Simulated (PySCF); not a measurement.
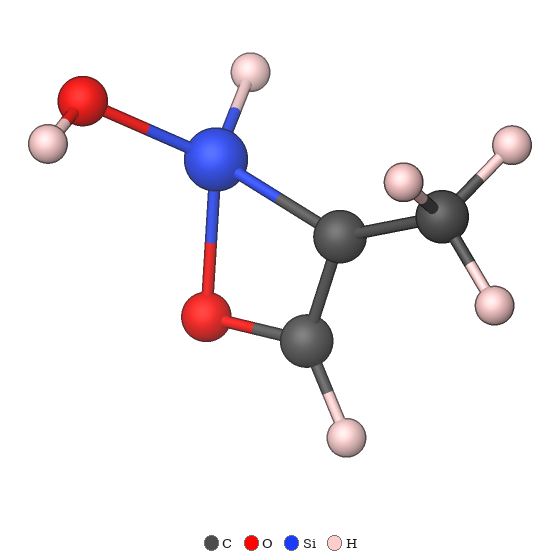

The molecule: C₃H₆O₂Si, SMILES CC1=CO[Si@H]1O.

Simulated rotational absorption lines between 6 and 18 GHz at 5 K: rigid rotor with the equilibrium constants and dipole of one optimised conformer (PBE0-D3(BJ)/def2-SVP, PySCF 2.14.0), commonest isotopes; no centrifugal distortion, hyperfine structure, internal rotation or nuclear-spin weights; lines within 1 MHz of each other are summed. Lines of different type are drawn apart.

> What are the rotational constants, and what kind of rotor is it?

Rotational constants A, B, C = 4.808, 2.451, 1.810 GHz; Ray's κ = −0.57, an asymmetric top on the prolate side.

> Assign the strongest lines, as J(Ka,Kc).

| GHz | upper | lower | type | relative intensity |
| --- | --- | --- | --- | --- |
| 16.07 | 4(0,4) | 3(0,3) | a | 1.00 |
| 15.57 | 4(1,4) | 3(1,3) | a | 0.90 |
| 17.93 | 4(2,2) | 3(2,1) | a | 0.86 |
| 16.96 | 4(2,3) | 3(2,2) | a | 0.77 |
| 13.67 | 3(1,2) | 2(1,1) | a | 0.55 |
| 12.35 | 3(0,3) | 2(0,2) | a | 0.51 |
| 16.80 | 4(1,4) | 3(0,3) | b | 0.44 |
| 11.76 | 3(1,3) | 2(1,2) | a | 0.42 |

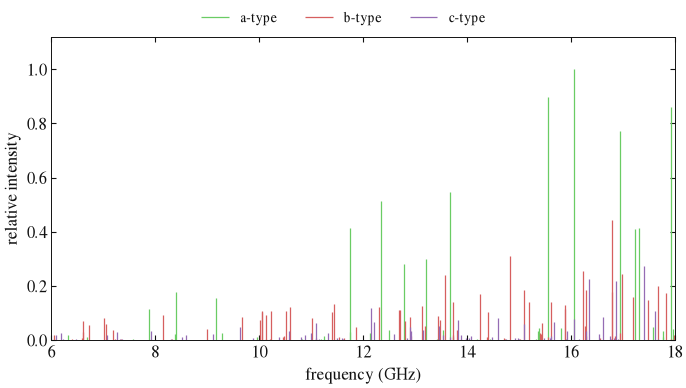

Known limits of this run: coarse grid, loose stop and no frequency check, small forces are noise and the end may be a saddle.

Cost: the PBE0-D3(BJ)/def2-SVP geometry optimisation behind this (12 atoms in its input) needed 70 s on one thread of Arm Neoverse V1, with a peak memory of 0.51 GiB. The host was shared with other jobs, which can slow a run.
